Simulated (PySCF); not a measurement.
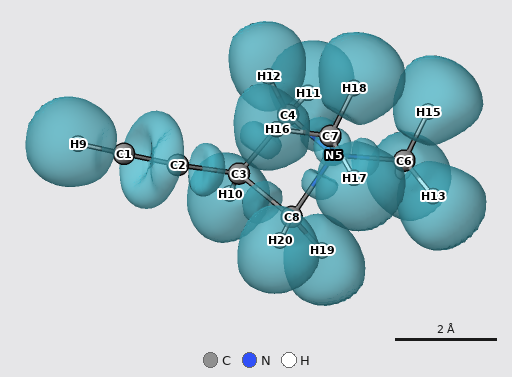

The picture shows: C$_{7}$H$_{12}$N (charge +1). Isosurface of the ELF at 0.8 (cyan), seen from one side. Only the valence region is drawn (cores and ρ < 0.01 e/Å³ removed).

Geometry: GFN2-xTB, MD frame at 250 fs, 200 K.

These are results of PBE0/pcSseg-1, SCF density, gas phase, non-relativistic (PySCF 2.14.0), not measurements.

Input file:

```
{"job": {"kind": "nmr", "xc": "PBE0", "basis": "pcSseg-1", "pop": false}, "charge": 1, "multiplicity": 1}
C      3.207600     0.384300    -0.103000
C      2.147200    -0.188200     0.002300
C      0.950000    -0.918700     0.257700
C      0.015300    -0.219100     1.255700
N     -0.953000     0.152100     0.193300
C     -2.351000    -0.326900     0.391500
C     -0.929000     1.580100    -0.142400
C     -0.161500    -0.687900    -0.794000
H      4.116200     0.844000    -0.164000
H      1.154200    -1.999900     0.377000
H     -0.326200    -0.862400     2.116000
H      0.411400     0.724900     1.598100
H     -2.968500    -0.224600    -0.438300
H     -2.289800    -1.379900     0.701000
H     -2.786000     0.213700     1.231700
H      0.133100     1.878400    -0.200600
H     -1.452500     1.699400    -1.129600
H     -1.364700     2.218400     0.621400
H     -0.767300    -1.590000    -1.040400
H      0.017500    -0.076200    -1.664900
```

Launched as:

```sh
OMP_NUM_THREADS=1 python probes_run.py task.json out
```

What do the ELF domains correspond to?

Answer. The surface consists of four regions between bonded C–C atoms (shared pairs), four regions between bonded C–N atoms (shared pairs) and twelve regions around hydrogen nuclei.

Values along some short contacts:
C–C (1.21 Å): the ELF peaks at about 0.85 between the atoms (a multiple bond). C–N (1.47 Å): the ELF peaks at about 0.95 between the atoms: localised, covalent bonding.

The PBE0/pcSseg-1 NMR shielding run behind this (20 atoms in its input) took 37 s of wall time on one thread of Arm Neoverse V2, with a peak memory of 1 GiB. The host was shared with other jobs.
